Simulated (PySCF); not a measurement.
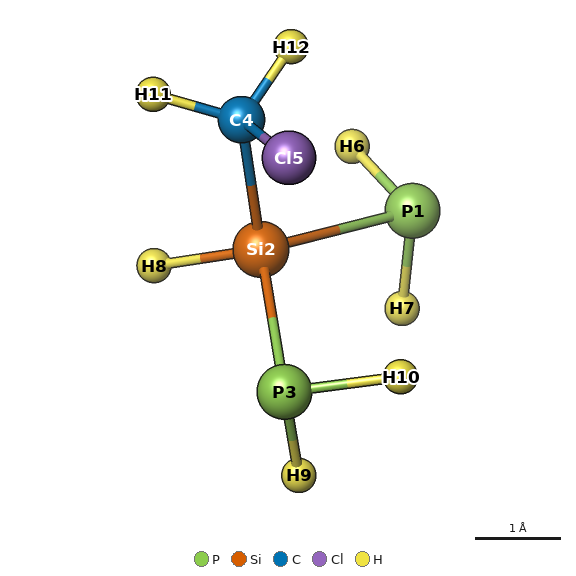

The view is orthographic, and the bar gives the scale. Geometry: an end point of a reaction path computed with GFN2-xTB.

Write Cartesian coordinates in Å in the frame of the picture: x to the right, y up, z towards the viewer, origin at the mean of the atomic positions.

```xyz
12
CH7ClP2Si
P    1.38   0.31  -1.57
Si  -0.40  -0.15  -0.27
P   -0.12  -1.83   1.19
C   -0.63   1.38   0.88
Cl  -0.07   0.93   2.51
H    0.67   1.07  -2.49
H    1.26  -0.84  -2.34
H   -1.66  -0.34  -1.01
H    0.04  -2.81   0.23
H    1.24  -1.65   1.33
H   -1.67   1.68   0.97
H   -0.05   2.24   0.57
```

Time and hardware: the PBE0/pcSseg-1 NMR shielding run behind this (12 atoms in its input) needed 16 s of wall time on one thread of Arm Neoverse V1, with a peak memory of 0.71 GiB. The host was shared, so the time is rough.
